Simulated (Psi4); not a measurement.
CH₃NSn: polarizability calculation

- system: CH₃NSn
- method: PBE0/def2-SVPD, RKS, core potentials def2 (Psi4 1.11)

The geometry comes from this level: PBE0-D4/def2-TZVP.

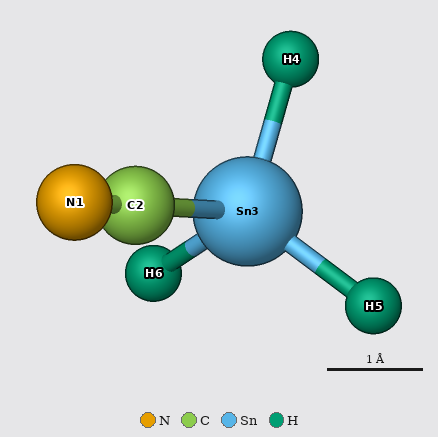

*The structure (ball-and-stick view, seen at a tilt; atoms are numbered from 1 in the order of the input). Sticks mark near contacts.*

Bond lengths as drawn: C–N 1.15 Å, C–Sn 2.11 Å and H–Sn 1.70 Å.

The input (input.inp):
```
memory 1600 MB

molecule mol {
  0 1
  N      3.88716664    -1.74742975     2.47686403
  C      2.17242915    -0.97906711     1.37666548
  Sn    -0.97113026     0.41876331    -0.64779812
  H     -0.27401029     3.45838778    -1.38214569
  H     -1.25421123    -1.44318384    -3.23955750
  H     -3.48068655     0.17139816     1.32847747
  units bohr
  symmetry c1
}

set {
  basis def2-SVPD
  puream true
  scf_type pk
  dft_radial_points 99
  dft_spherical_points 590
}

result, w = properties('pbe0', properties=['dipole_polarizabilities'], return_wfn=True)
```

Launched with:
```bash
psi4 -n 1 input.inp input.out
```

What the program printed:
```
Psi4 1.11 release

   => Loading Basis Set <=

    Name: DEF2-SVPD
    Role: ORBITAL
    Keyword: BASIS

    !!!  WARNING: ECP capability is in beta. Please check occupations closely.  !!!

         ---------------------------------------------------------
                                   SCF
                              RKS Reference
                        1 Threads,   1525 MiB Core
         ---------------------------------------------------------

  ==> Geometry <==

    Molecular point group: c1
    Full point group: C1

    Geometry (in Bohr), charge = 0, multiplicity = 1:

       Center              X                  Y                   Z               Mass
    ------------   -----------------  -----------------  -----------------  -----------------
         N            4.162380976063    -1.856180824970     2.676877257130    14.003074004430
         C            2.447643486063    -1.087818184970     1.576678707130    12.000000000000
         SN          -0.695915923937     0.310012235030    -0.447784892870   119.902201630000
         H            0.001204046063     3.349636705030    -1.182132462870     1.007825032230
         H           -0.978996893937    -1.551934914970    -3.039544272870     1.007825032230
         H           -3.205472213937     0.062647085030     1.528490697130     1.007825032230

  Running in c1 symmetry.

  Rotational constants: A =      2.10073  B =      0.09639  C =      0.09639 [cm^-1]
  Rotational constants: A =  62978.25756  B =   2889.62939  C =   2889.61497 [MHz]
  Nuclear repulsion =  104.330604066466833

  Charge       = 0
  Multiplicity = 1
  Electrons    = 38
  Nalpha       = 19
  Nbeta        = 19

  ==> Algorithm <==

  SCF Algorithm Type is PK.
  DIIS enabled.
  MOM disabled.
  Fractional occupation disabled.
  Guess Type is SAD.
  Energy threshold   = 1.00e-06
  Density threshold  = 1.00e-06
  Integral threshold = 1.00e-12

  ==> Primary Basis <==

  Basis Set: DEF2-SVPD
    Blend: DEF2-SVPD
    Number of shells: 40
    Number of basis functions: 96
    Number of Cartesian functions: 103
    Spherical Harmonics?: true
    Max angular momentum: 2

  Core potential: DEF2-SVPD
    Number of shells: 4
    Number of ECP primitives: 18
    Number of ECP core electrons: 28
    Max angular momentum: 3

  ==> DFT Potential <==

   => LibXC <=

    Version 7.1.2

   => Composite Functional: PBE0 <=

    PBE0 Hyb-GGA Exchange-Correlation Functional

    Deriv               =              1
    GGA                 =           TRUE
    Meta                =          FALSE

    Exchange Hybrid     =           TRUE
    MP2 Hybrid          =          FALSE

   => Exchange Functionals <=

    0.7500   Perdew, Burke & Ernzerhof

   => Exact (HF) Exchange <=

    0.2500               HF

   => Correlation Functionals <=

    1.0000   Perdew, Burke & Ernzerhof

   => LibXC Density Thresholds  <==

    XC_HYB_GGA_XC_PBEH:  1.00E-15

   => Molecular Quadrature <=

    Radial Scheme          =       TREUTLER
    Pruning Scheme         =           NONE
    Nuclear Scheme         =       TREUTLER

    Blocking Scheme        =         OCTREE
    BS radius alpha        =              1
    Pruning alpha          =              1
    Radial Points          =             99
    Spherical Points       =            590
    Total Points           =         337120
    Total Blocks           =           2488
    Max Points             =            256
    Max Functions          =             96
    Weights Tolerance      =       1.00E-15

  ==> Integral Setup <==

  Using in-core PK algorithm.
   Calculation information:
      Number of atoms:                   6
      Number of AO shells:              40
      Number of primitives:             71
      Number of atomic orbitals:       103
      Number of basis functions:        96

      Integral cutoff                 1.00e-12
      Number of threads:                 1

  Performing in-core PK
  Using 21682992 doubles for integral storage.
  We computed 327248 shell quartets total.
  Whereas there are 336610 unique shell quartets.

  ==> DiskJK: Disk-Based J/K Matrices <==

    J tasked:                  Yes
    K tasked:                  Yes
    wK tasked:                  No
    Memory [MiB]:              648
    Schwarz Cutoff:          1E-12

  Cached 50.0% of DFT collocation blocks in 0.408 [GiB].

  Minimum eigenvalue in the overlap matrix is 3.5255182227E-04.
  Reciprocal condition number of the overlap matrix is 5.4004516665E-05.
    Using symmetric orthogonalization.

  ==> Pre-Iterations <==

  SCF Guess: Superposition of Atomic Densities via on-the-fly atomic UHF (no occupation information).

   -------------------------
    Irrep   Nso     Nmo
   -------------------------
     A         96      96
   -------------------------
    Total      96      96
   -------------------------

  ==> Iterations <==

                        Total Energy        Delta E     RMS |[F,P]|

   @RKS iter SAD:  -307.19052562583806   -3.07191e+02   0.00000e+00
   @RKS iter   1:  -308.54124058657607   -1.35071e+00   5.83462e-03 DIIS/ADIIS
   @RKS iter   2:  -308.57099401038835   -2.97534e-02   5.77820e-03 DIIS/ADIIS
   @RKS iter   3:  -308.69895566218270   -1.27962e-01   2.72156e-03 DIIS/ADIIS
   @RKS iter   4:  -308.72850918170292   -2.95535e-02   3.91588e-04 DIIS/ADIIS
   @RKS iter   5:  -308.72915835632023   -6.49175e-04   7.22283e-05 DIIS
   @RKS iter   6:  -308.72918650765854   -2.81513e-05   1.36206e-05 DIIS
   @RKS iter   7:  -308.72918739479576   -8.87137e-07   1.63931e-06 DIIS
   @RKS iter   8:  -308.72918741003713   -1.52414e-08   2.54685e-07 DIIS
  Energy and wave function converged.

  ==> Post-Iterations <==

   Electrons on quadrature grid:
      Ntotal   =   38.0000000860 ; deviation = 8.597e-08

    Orbital Energies [Eh]
    ---------------------

    Doubly Occupied:

       1A    -14.396757     2A    -10.262192     3A     -5.185479
       4A     -3.520241     5A     -3.516662     6A     -3.516661
       7A     -1.087371     8A     -1.083334     9A     -1.083333
      10A     -1.078967    11A     -1.078965    12A     -0.920989
      13A     -0.595234    14A     -0.448197    15A     -0.383642
      16A     -0.383631    17A     -0.366973    18A     -0.351423
      19A     -0.351410

    Virtual:

      20A     -0.020078    21A     -0.014119    22A     -0.014091
      23A     -0.011778    24A      0.041586    25A      0.041620
      26A      0.063396    27A      0.094318    28A      0.103121
      29A      0.103140    30A      0.114027    31A      0.114032
      32A      0.153773    33A      0.178096    34A      0.178197
      35A      0.228121    36A      0.230896    37A      0.237946
      38A      0.238034    39A      0.258126    40A      0.284168
      41A      0.284473    42A      0.301910    43A      0.315338
      44A      0.315445    45A      0.358310    46A      0.378543
      47A      0.378838    48A      0.390110    49A      0.430074
      50A      0.430163    51A      0.458432    52A      0.535477
      53A      0.535765    54A      0.574176    55A      0.574315
      56A      0.616842    57A      0.617005    58A      0.638877
      59A      0.641035    60A      0.681049    61A      0.681063
      62A      0.761273    63A      0.761323    64A      0.855278
      65A      0.919259    66A      0.919416    67A      0.951799
      68A      0.984142    69A      1.145138    70A      1.172404
      71A      1.262390    72A      1.262733    73A      1.541937
      74A      1.597099    75A      1.670801    76A      1.670841
      77A      1.724353    78A      1.748197    79A      1.748253
      80A      1.780147    81A      1.793765    82A      1.793772
      83A      1.816282    84A      1.816306    85A      1.997666
      86A      1.997798    87A      2.455891    88A      2.456026
      89A      2.614120    90A      2.904598    91A      2.904623
      92A      3.502254    93A     15.714171    94A     15.714331
      95A     16.128702    96A     52.352694

    Final Occupation by Irrep:
              A
    DOCC [    19 ]
    NA   [    19 ]
    NB   [    19 ]

  @RKS Final Energy:  -308.72918741003713

   => Energetics <=

    Nuclear Repulsion Energy =            104.3306040664668330
    One-Electron Energy =                -710.1136756193285464
    Two-Electron Energy =                 320.8654221178542230
    DFT Exchange-Correlation Energy =     -23.8115379750296832
    Empirical Dispersion Energy =           0.0000000000000000
    VV10 Nonlocal Energy =                  0.0000000000000000
    Total Energy =                       -308.7291874100371274

Computation Completed

Properties will be evaluated at   0.000000,   0.000000,   0.000000 [a0]

Properties computed using the PBE0 density matrix

 Multipole Moments:

 ------------------------------------------------------------------------------------
     Multipole            Electronic (a.u.)      Nuclear  (a.u.)        Total (a.u.)
 ------------------------------------------------------------------------------------

 L = 1.  Multiply by 2.5417464519 to convert [e a0] to [Debye]
 Dipole X            :        -25.6601759           24.3291124           -1.3310635
 Dipole Y            :         11.4333677          -10.8395568            0.5938109
 Dipole Z            :        -16.5097845           15.6537594           -0.8560251
 Magnitude           :                                                    1.6903019

 ------------------------------------------------------------------------------------

         ---------------------------------------------------------
                       CPSCF Linear Response Solver
         ---------------------------------------------------------

   ==> Requested Responses <==

    Dipole polarizabilities

   ==> Coupled-Perturbed RKS Solver <==

    Maxiter             =         100
    Convergence         =   1.000E-06
    Number of equations =           3
   -----------------------------------------------------
     Iter   Residual RMS      Max RMS  Remain  Time [s]
   -----------------------------------------------------
    Guess      2.712e+00    2.830e+00       3         4
        1      1.388e+00    1.600e+00       3         7
        2      4.571e-01    4.681e-01       3        10
        3      9.396e-02    1.151e-01       3        13
        4      2.356e-02    2.621e-02       3        16
        5      4.246e-03    5.184e-03       3        19
        6      6.917e-04    8.455e-04       3        22
        7      1.298e-04    1.588e-04       3        25
        8      2.543e-05    3.080e-05       3        29
        9      4.014e-06    4.517e-06       3        32
       10      9.313e-07    1.007e-06       1        35
       11      6.605e-07    1.945e-07       0        37
   -----------------------------------------------------

    Solver has converged.

   ==> Response Properties <==

    => Dipole polarizabilities <=

              X          Y          Z
    ----- ---------- ---------- ----------
      X     59.01622   -4.75948    6.84573
      Y     -4.75948   50.48865   -3.05759
      Z      6.84573   -3.05759   52.75917

	total time  =         50 seconds =       0.83 minutes

    Psi4 run time: 0:00:49.51
```

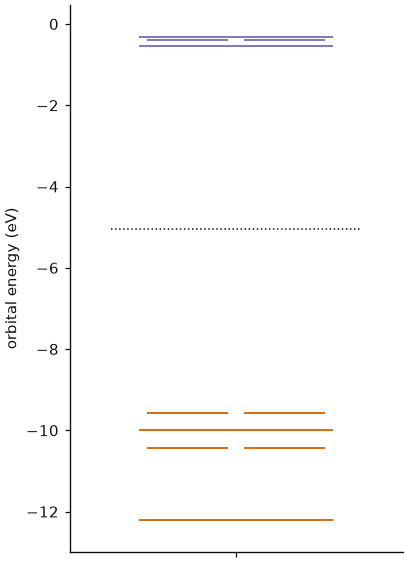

*Orbital energies near the frontier; the dotted line parts filled from empty levels, and levels within 0.02 eV of each other stand side by side.*

Highest filled −9.56 eV, lowest empty −0.55 eV, 9.01 eV apart.

Key numbers:

```json
{"quantity": "outcome", "value": "converged"}
{"quantity": "total energy", "value": "−308.729187 hartree"}
{"quantity": "basis functions", "value": "96"}
{"quantity": "HOMO", "value": "−9.56 eV"}
{"quantity": "LUMO", "value": "−0.55 eV"}
{"quantity": "dipole moment", "value": "4.30 D"}
{"quantity": "hardware", "value": "1 thread of Intel Xeon @ 2.90GHz (Ice Lake), 16 GiB of memory available, shared host"}
{"quantity": "wall time", "value": "51 s"}
{"quantity": "peak memory", "value": "0.81 GiB"}
```
